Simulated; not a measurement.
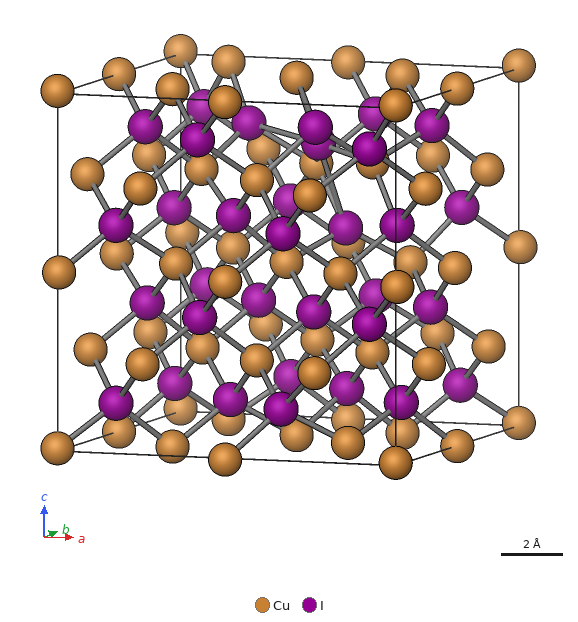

Fig. 1: The structure as given in the input (ball-and-stick view of the cell of the calculation, seen slightly off an axis).

Single-point calculation, with input and output: Cu32I33 (charge +1) (part 1 of 2)

Cu32I33 (defect cell, 65 atoms in the cell, total charge +1), computed with DFT, r2SCAN, PAW, plane waves.

The input
```yaml
crystal:
  lattice:
    - [11.881670, 0.000000, 0.000000]
    - [0.000000, 11.881670, 0.000000]
    - [0.000000, 0.000000, 11.881670]
  atoms:
    - { symbol: Cu, position: [0.998685, 0.003138, 0.007274] }
    - { symbol: Cu, position: [0.003193, 0.003948, 0.499433] }
    - { symbol: Cu, position: [0.001472, 0.495220, 0.999348] }
    - { symbol: Cu, position: [0.993622, 0.497951, 0.497001] }
    - { symbol: Cu, position: [0.496715, 0.996115, 0.996745] }
    - { symbol: Cu, position: [0.495447, 0.000515, 0.493815] }
    - { symbol: Cu, position: [0.537793, 0.464740, 0.014485], spin: 0.182 }
    - { symbol: Cu, position: [0.494833, 0.501354, 0.493500], spin: 0.182 }
    - { symbol: Cu, position: [0.249322, 0.249131, 0.994828] }
    - { symbol: Cu, position: [0.256467, 0.258289, 0.505971] }
    - { symbol: Cu, position: [0.224589, 0.771638, 0.012345] }
    - { symbol: Cu, position: [0.246137, 0.749389, 0.495710] }
    - { symbol: Cu, position: [0.782019, 0.210854, 0.031193] }
    - { symbol: Cu, position: [0.745603, 0.249172, 0.499006] }
    - { symbol: Cu, position: [0.747588, 0.747945, 0.997631] }
    - { symbol: Cu, position: [0.762575, 0.771530, 0.473194] }
    - { symbol: Cu, position: [0.250150, 0.003869, 0.252533] }
    - { symbol: Cu, position: [0.244917, 0.999671, 0.744651] }
    - { symbol: Cu, position: [0.247420, 0.498441, 0.244074] }
    - { symbol: Cu, position: [0.243103, 0.501507, 0.743455], spin: 0.182 }
    - { symbol: Cu, position: [0.757994, 0.003411, 0.248291] }
    - { symbol: Cu, position: [0.747319, 0.996000, 0.745959] }
    - { symbol: Cu, position: [0.750685, 0.494543, 0.251405] }
    - { symbol: Cu, position: [0.761981, 0.466452, 0.786677], spin: 0.182 }
    - { symbol: Cu, position: [0.007220, 0.248611, 0.256432] }
    - { symbol: Cu, position: [0.996364, 0.252353, 0.746373] }
    - { symbol: Cu, position: [0.000389, 0.753092, 0.249289] }
    - { symbol: Cu, position: [0.997805, 0.749572, 0.744610] }
    - { symbol: Cu, position: [0.497196, 0.252381, 0.245719] }
    - { symbol: Cu, position: [0.501975, 0.240518, 0.751637], spin: 0.182 }
    - { symbol: Cu, position: [0.495378, 0.749324, 0.248115] }
    - { symbol: Cu, position: [0.494145, 0.743778, 0.742413], spin: 0.182 }
    - { symbol: I, position: [0.126488, 0.127132, 0.124808] }
    - { symbol: I, position: [0.124868, 0.131010, 0.622023] }
    - { symbol: I, position: [0.119612, 0.623886, 0.124608] }
    - { symbol: I, position: [0.117187, 0.624777, 0.616002] }
    - { symbol: I, position: [0.618891, 0.115521, 0.129477] }
    - { symbol: I, position: [0.623004, 0.119730, 0.620006] }
    - { symbol: I, position: [0.627768, 0.624091, 0.130849] }
    - { symbol: I, position: [0.611068, 0.660957, 0.575474], spin: 0.182 }
    - { symbol: I, position: [0.374347, 0.375510, 0.117457] }
    - { symbol: I, position: [0.382350, 0.378537, 0.632042], spin: 0.182 }
    - { symbol: I, position: [0.370529, 0.877368, 0.125631] }
    - { symbol: I, position: [0.368311, 0.878927, 0.616897] }
    - { symbol: I, position: [0.881256, 0.371192, 0.130307] }
    - { symbol: I, position: [0.867259, 0.375830, 0.624753] }
    - { symbol: I, position: [0.872921, 0.872985, 0.122491] }
    - { symbol: I, position: [0.875904, 0.877442, 0.619368] }
    - { symbol: I, position: [0.372391, 0.131336, 0.374109] }
    - { symbol: I, position: [0.370354, 0.119487, 0.872507] }
    - { symbol: I, position: [0.367087, 0.624592, 0.367569] }
    - { symbol: I, position: [0.324451, 0.663318, 0.857398], spin: 0.182 }
    - { symbol: I, position: [0.875518, 0.127413, 0.375967] }
    - { symbol: I, position: [0.880225, 0.115264, 0.868163] }
    - { symbol: I, position: [0.875690, 0.624087, 0.368666] }
    - { symbol: I, position: [0.880124, 0.624329, 0.876708] }
    - { symbol: I, position: [0.127788, 0.376848, 0.377634] }
    - { symbol: I, position: [0.123393, 0.373298, 0.870879] }
    - { symbol: I, position: [0.123015, 0.877849, 0.372307] }
    - { symbol: I, position: [0.111278, 0.884179, 0.869622] }
    - { symbol: I, position: [0.621599, 0.373055, 0.372989] }
    - { symbol: I, position: [0.647790, 0.314042, 0.897126], spin: 0.182 }
    - { symbol: I, position: [0.620108, 0.884621, 0.360755] }
    - { symbol: I, position: [0.621943, 0.873187, 0.871368] }
    - { symbol: I, position: [0.570293, 0.553447, 0.823181], spin: 0.182 }
  symmetry: { detect: false }
kpoints:
  mp_grid: { grid: [1, 1, 1], shift: [0.25, 0.25, 0.25] }
hamiltonian:
  xc: r2scan
total_charge: 1
magnetization:
  spin_polarized: true
scf:
  occupations: { method: fermi_dirac, width: 0.01 }
output:
  forces: true
  eigenvalues: true
  populations: true
  charged_corrections: { epsilon: 6.5 }
  eigenstates: { kpoints: [[0.25, 0.25, 0.25]], e_range: [-6.0, 6.0], localisation: true }
```

Hardware: 1 × NVIDIA H100 80GB HBM3, 11 threads of AMD EPYC, 170 GiB of memory available, shared host.

Launched with:
```bash
dft run in.yaml --threads 11 --pin off --max-ram 161500MiB --runs-dir r --events-out ev --progress --plain --backend cuda --devices 0, --max-vram 75GiB
```

What the program printed
```
Pseudopotentials: kind: paw
Functional definition: r2SCAN
  parameter k0 = 0.174
  parameter k1 = 0.065
  parameter a1 = 4.9479
  exchange = r2scan_x(k0 = k0, k1 = k1, a1 = a1)
  correlation = r2scan_c
Crystal: 65 atoms, lattice volume = 1677.384 Å³
Basis set: ecut = 500 eV, 42691 PW (Γ), exchange–correlation on 360×360×360 points (64 copies of the dense FFT grid, shifted against one another)
Bands: 703, of which v1, the nominal top of the filled ones, is band 584 counted from 1 (583 counted from 0)
Symmetry: 1 space group operations
k-points: 1
Non-local potential: Cu, projectors of the file, l = 0: 3, l = 1: 2, l = 2: 3, l = 3: 1
Non-local potential: I, projectors of the file, l = 0: 2, l = 1: 2, l = 2: 2, l = 3: 2
PAW form: soft (Blöchl's): semilocal exchange-correlation on the pseudo side does not see the compensation charge
PAW frozen core: Cu, regenerated for the run's functional (the file was generated under x = pbe(κ = 0.804, μ = 0.2195149727645171), c = pbe(β = 0.06672455060314922))
PAW frozen core: I, regenerated for the run's functional (the file was generated under x = pbe(κ = 0.804, μ = 0.2195149727645171), c = pbe(β = 0.06672455060314922))
PAW one-centre angular grid: Cu, 590 points (default); XC on 160 Gauss nodes
PAW one-centre angular grid: I, 590 points (default); XC on 160 Gauss nodes
Initial density: superposition of atomic densities (chi_scale 0.1, normalization cell, long waves kept (reshape's long-wave potential 0.09 eV rms))
Starting moments: Σ|m| = 2.002 μB on 11 of 65 sites
Initial wavefunctions: pseudopotential atomic-orbital guess
Functional: x = r2scan, c = r2scan; τ floored in thin density (d = 2e-4 eV/Å³)
iter 1 solved again at ethr=1.08e-3 eV; its pass at ethr=3.10e-3 eV (dr2=1.27e1 eV) is discarded
SCF iter   1: F=—  HF=-460643.735591 eV  |F-HF|=—  |Δ(HF+E_count)|=         —  Δρ=1.41e-2 (↑1.41e-2 ↓1.28e-2)  dr2=1.28e1  dr2_τ=1.50e-2  dr2_m=4.53e-1  M=0.000 μB ∫|m|=0.294 μB  β_m=0.30  ethr=1.08e-3  ⟨swp⟩=3.0  Hψ=7251  notcnv=0
preconditioner: auto → Resta (q_TF=auto, 2.569 Å⁻¹)  ε∞=6.0  [insulator: Δε(μ)=0.522 eV  Ē_g=9.773 eV  σ=0.010 eV  W_gap=1.00  n_scr=460 (ndim 8)  ℏωp=21.9 eV  f_vac=0.121  D(μ)=0.00/eV (n_scr^D=0)  ε∞_Penn≈6.0]
spin=Collinear: Resta preconditioning applied to the charge; magnetization (m = ρ↑ − ρ↓) channel mixes plain (no charge-response kernel on spin).
SCF iter   2: F=—  HF=-460642.615905 eV  |F-HF|=—  |Δ(HF+E_count)|=    1.12e0  Δρ=1.04e-2 (↑1.04e-2 ↓9.10e-3)  dr2=5.51e0  dr2_τ=1.25e-2  dr2_m=2.39e-1  M=0.000 μB ∫|m|=0.241 μB  β_m=0.30  ethr=1.08e-3  ⟨swp⟩=4.5  Hψ=1885  notcnv=0  κ⁻¹=1.0e0(r=1)
SCF iter   3: F=—  HF=-460642.161270 eV  |F-HF|=—  |Δ(HF+E_count)|=   4.55e-1  Δρ=6.59e-3 (↑6.59e-3 ↓5.35e-3)  dr2=1.83e0  dr2_τ=5.05e-3  dr2_m=1.25e-1  M=0.000 μB ∫|m|=0.202 μB  β_m=0.30  ethr=4.72e-4  ⟨swp⟩=2.0  Hψ=1943  notcnv=0  defer=218  κ⁻¹=4.2e-1(r=2)
SCF iter   4: F=—  HF=-460642.265258 eV  |F-HF|=—  |Δ(HF+E_count)|=   1.04e-1  Δρ=3.49e-3 (↑3.25e-3 ↓3.49e-3)  dr2=4.11e-1  dr2_τ=1.49e-3  dr2_m=6.67e-2  M=0.000 μB ∫|m|=0.182 μB  β_m=0.30  ethr=1.57e-4  ⟨swp⟩=5.0  Hψ=2406  notcnv=0  defer=218  κ⁻¹=8.9e-2(r=3)
SCF iter   5: F=—  HF=-460642.286044 eV  |F-HF|=—  |Δ(HF+E_count)|=   2.08e-2  Δρ=2.16e-3 (↑2.16e-3 ↓1.96e-3)  dr2=1.18e-1  dr2_τ=6.14e-4  dr2_m=3.60e-2  M=0.000 μB ∫|m|=0.149 μB  β_m=0.30  ethr=3.52e-5  ⟨swp⟩=2.0  Hψ=2798  notcnv=0  defer=226  κ⁻¹=4.0e-3(r=4)
SCF iter   6: F=—  HF=-460642.308627 eV  |F-HF|=—  |Δ(HF+E_count)|=   2.26e-2  Δρ=1.25e-3 (↑1.20e-3 ↓1.25e-3)  dr2=1.38e-2  dr2_τ=1.91e-4  dr2_m=1.98e-2  M=0.000 μB ∫|m|=0.120 μB  β_m=0.30  ethr=1.01e-5  ⟨swp⟩=5.0  Hψ=2118  notcnv=0  defer=226  κ⁻¹=5.1e-4(r=5)
SCF iter   7: F=—  HF=-460642.317864 eV  |F-HF|=—  |Δ(HF+E_count)|=   9.24e-3  Δρ=9.13e-4 (↑8.77e-4 ↓9.13e-4)  dr2=5.92e-3  dr2_τ=7.81e-5  dr2_m=1.10e-2  M=0.000 μB ∫|m|=0.099 μB  β_m=0.30  ethr=1.18e-6  ⟨swp⟩=2.0  Hψ=1940  notcnv=0  defer=226  κ⁻¹=1.3e-4(r=6)
SCF iter   8: F=—  HF=-460642.309444 eV  |F-HF|=—  |Δ(HF+E_count)|=   8.42e-3  Δρ=7.50e-4 (↑5.68e-4 ↓7.50e-4)  dr2=2.52e-3  dr2_τ=4.12e-5  dr2_m=6.14e-3  M=0.000 μB ∫|m|=0.083 μB  β_m=0.30  ethr=5.06e-7  ⟨swp⟩=2.0  Hψ=2232  notcnv=0  defer=226
Mixer restart at iter 8: flushing history
spin-set hold released at iteration 8 (site moments contracting): the magnetisation degrees of freedom join the quasi-Newton model from the next iteration; the mixer history was flushed
SCF iter   9: F=—  HF=-460642.316152 eV  |F-HF|=—  |Δ(HF+E_count)|=   6.71e-3  Δρ=5.15e-4 (↑5.15e-4 ↓4.92e-4)  dr2=1.63e-3  dr2_τ=2.30e-5  dr2_m=3.46e-3  M=0.000 μB ∫|m|=0.069 μB  β_m=0.30  ethr=2.15e-7  ⟨swp⟩=2.0  Hψ=2350  notcnv=0  defer=226  κ⁻¹=1.0e0(r=1)
SCF iter  10: F=—  HF=-460642.309665 eV  |F-HF|=—  |Δ(HF+E_count)|=   6.49e-3  Δρ=4.02e-4 (↑3.28e-4 ↓4.02e-4)  dr2=6.39e-4  dr2_τ=1.29e-5  dr2_m=1.91e-3  M=0.000 μB ∫|m|=0.058 μB  β_m=0.30  ethr=1.40e-7  ⟨swp⟩=2.0  Hψ=2350  notcnv=0  defer=226  κ⁻¹=1.8e-1(r=2)
SCF iter  11: F=—  HF=-460642.309805 eV  |F-HF|=—  |Δ(HF+E_count)|=   1.39e-4  Δρ=6.76e-5 (↑6.48e-5 ↓6.76e-5)  dr2=6.67e-5  dr2_τ=4.47e-7  dr2_m=4.08e-5  M=0.000 μB ∫|m|=0.027 μB  β_m=0.30  ethr=5.47e-8  ⟨swp⟩=2.0  Hψ=2348  notcnv=0  defer=226  κ⁻¹=3.6e-3(r=3)
SCF iter  12: F=—  HF=-460642.319397 eV  |F-HF|=—  |Δ(HF+E_count)|=   9.59e-3  Δρ=5.55e-5 (↑5.13e-5 ↓5.55e-5)  dr2=4.69e-5  dr2_τ=2.90e-7  dr2_m=2.66e-5  M=0.000 μB ∫|m|=0.022 μB  β_m=0.30  ethr=5.71e-9  ⟨swp⟩=2.0  Hψ=2262  notcnv=0  defer=226  κ⁻¹=1.2e-3(r=4)
SCF iter  13: F=—  HF=-460642.319449 eV  |F-HF|=—  |Δ(HF+E_count)|=   5.11e-5  Δρ=2.15e-5 (↑1.64e-5 ↓2.15e-5)  dr2=6.95e-6  dr2_τ=5.34e-8  dr2_m=4.09e-6  M=0.000 μB ∫|m|=0.010 μB  β_m=0.30  ethr=4.02e-9  ⟨swp⟩=3.0  Hψ=2350  notcnv=0  defer=226  κ⁻¹=2.8e-4(r=5)
SCF iter  14: F=—  HF=-460642.319448 eV  |F-HF|=—  |Δ(HF+E_count)|=   8.05e-7  Δρ=1.30e-5 (↑1.30e-5 ↓1.20e-5)  dr2=1.99e-6  dr2_τ=2.00e-8  dr2_m=1.64e-6  M=0.000 μB ∫|m|=0.006 μB  β_m=0.30  ethr=5.95e-10  ⟨swp⟩=2.5  Hψ=2317  notcnv=0  defer=226  κ⁻¹=2.5e-4(r=6)
SCF iter  15: F=—  HF=-460642.319451 eV  |F-HF|=—  |Δ(HF+E_count)|=   3.42e-6  Δρ=1.10e-5 (↑1.10e-5 ↓7.48e-6)  dr2=1.21e-6  dr2_τ=9.01e-9  dr2_m=9.08e-7  M=0.000 μB ∫|m|=0.005 μB  β_m=0.30  ethr=1.70e-10  ⟨swp⟩=2.5  Hψ=2347  notcnv=0  defer=226  κ⁻¹=9.7e-5(r=7)
SCF iter  16: F=—  HF=-460642.319453 eV  |F-HF|=—  |Δ(HF+E_count)|=   1.69e-6  Δρ=8.63e-6 (↑8.63e-6 ↓5.91e-6)  dr2=5.76e-7  dr2_τ=5.45e-9  dr2_m=6.45e-7  M=0.000 μB ∫|m|=0.004 μB  β_m=0.30  ethr=1.03e-10  ⟨swp⟩=2.0  Hψ=2101  notcnv=0  defer=226  κ⁻¹=2.3e-5(r=8)
SCF iter  17: F=—  HF=-460642.319454 eV  |F-HF|=—  |Δ(HF+E_count)|=   1.12e-6  Δρ=4.07e-6 (↑3.32e-6 ↓4.07e-6)  dr2=1.17e-7  dr2_τ=1.72e-9  dr2_m=2.00e-7  M=0.000 μB ∫|m|=0.002 μB  β_m=0.30  ethr=4.93e-11  ⟨swp⟩=3.0  Hψ=2384  notcnv=0  defer=226  κ⁻¹=6.1e-6(r=8)
SCF iter  18: F=—  HF=-460642.319454 eV  |F-HF|=—  |Δ(HF+E_count)|=   2.12e-7  Δρ=1.76e-6 (↑1.76e-6 ↓1.50e-6)  dr2=5.54e-8  dr2_τ=3.19e-10  dr2_m=2.53e-8  M=0.000 μB ∫|m|=0.001 μB  β_m=0.30  ethr=8.56e-12  ⟨swp⟩=13.0  Hψ=8333  notcnv=0  κ⁻¹=8.6e-6(r=8)
SCF iter  19: F=—  HF=-460642.319454 eV  |F-HF|=—  |Δ(HF+E_count)|=   7.75e-8  Δρ=1.08e-6 (↑7.60e-7 ↓1.08e-6)  dr2=1.62e-8  dr2_τ=8.66e-11  dr2_m=6.07e-9  M=0.000 μB ∫|m|=0.000 μB  β_m=0.30  ethr=4.75e-12  ⟨swp⟩=3.0  Hψ=3750  notcnv=0  κ⁻¹=2.3e-4(r=8)
SCF iter  20: F=—  HF=-460642.319454 eV  |F-HF|=—  |Δ(HF+E_count)|=   1.59e-8  Δρ=6.41e-7 (↑6.07e-7 ↓6.41e-7)  dr2=5.11e-9  dr2_τ=4.39e-11  dr2_m=4.25e-9  M=0.000 μB ∫|m|=0.000 μB  β_m=0.30  ethr=1.39e-12  ⟨swp⟩=3.0  Hψ=2649  notcnv=0  κ⁻¹=1.6e-5(r=8)
SCF iter  21: F=-460642.319454 eV  HF=-460642.319454 eV  |F-HF|=2.33e-10  |Δ(HF+E_count)|=   1.40e-8  Δρ=3.65e-7 (↑1.74e-7 ↓3.65e-7)  dr2=2.32e-9  dr2_τ=8.86e-12  dr2_m=6.87e-10  M=0.000 μB ∫|m|=0.000 μB  ethr=1.00e-12  ⟨swp⟩=3.0  Hψ=2842  notcnv=0
SCF 1 converged in 21 iterations: F = -460642.319454 eV  dr2 = 2.32e-9
  greatest PAW one-centre occupation: 1.000 electrons in one spin orbital (limit 2), on the Cu atom at site 14 (counted from 0), in its partial waves of l = 0
```

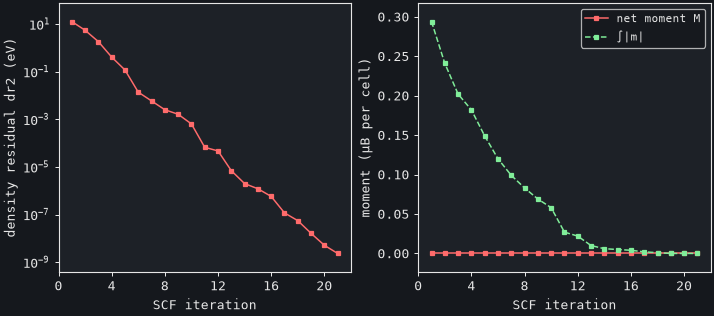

Fig. 2: Convergence of the self-consistent field: density residual dr2 and magnetic moment against the SCF iteration. The residual falls at every step. The net moment stays at 0.0 μB per cell, and ∫|m| falls to zero.

```
WARN: the starting moments were not kept: the SCF closed with an absolute magnetisation of 1.4e-4 μB, where they sum to 2.002 μB in size (11 sites). That is at most 0.1 of that sum. Measured as dr2_m measures the in/out step, that magnetisation stands 1.1e-9 eV from none, at or under the dr2_threshold of 1.0e-7 eV: it is no larger than a step whose dr2_m would equal this threshold. The system may
this state was not tested for a lower state beside it, because the mixer in use, unlike msr1, does not test its closes by its own steps (another_mixer; see scf.mixing.algorithm and scf.lower_state_search)
NSCF: frozen V_eff on 1 k-points
SCF converged after 21 iterations
Magnetization: 0.0000 μB (584.0000 up, 584.0000 down)
Absolute magnetization: 0.0002 μB (∫|ρ↑−ρ↓|, with the PAW one-centre terms)
Spin contamination: 0.0000 ħ² per cell (⟨S²⟩ above its minimum at these occupations)
Per-site moments (μB) at R_I (Å): [(-1.3521494928611563e-6, 1.0457161698303739), (-4.4069504886329445e-7, 1.0509349667130672), (-4.791362644755562e-7, 1.053494179974138), (-4.4508561464802684e-7, 1.045624526833198), (-5.740950646462631e-7, 1.0570301826261195), (-9.422534408687207e-8, 1.0522885953600694), (-2.9543312078627536e-7, 1.0429267043581678), (-3.5965654446115427e-7, 1.0477938235397497), (-
Free energy (F): -460642.319454 eV
Harris-Foulkes:  -460642.319454 eV  (|F-HF|=2.33e-10)
Internal energy: -460642.319448 eV  (E = F + TS)
E sigma→0 (E₀):  -460642.319451 eV
Entropy (-TS):   -0.000007 eV (-0.000 meV/atom)
Fermi energy:    9.093426 eV
```

The r2SCAN single point behind this (65 atoms in its input) took 17 s of wall time on one NVIDIA H100 GPU, with 11 threads of AMD EPYC 7R13. The machine was shared, so the time is rough. The program was a development build.
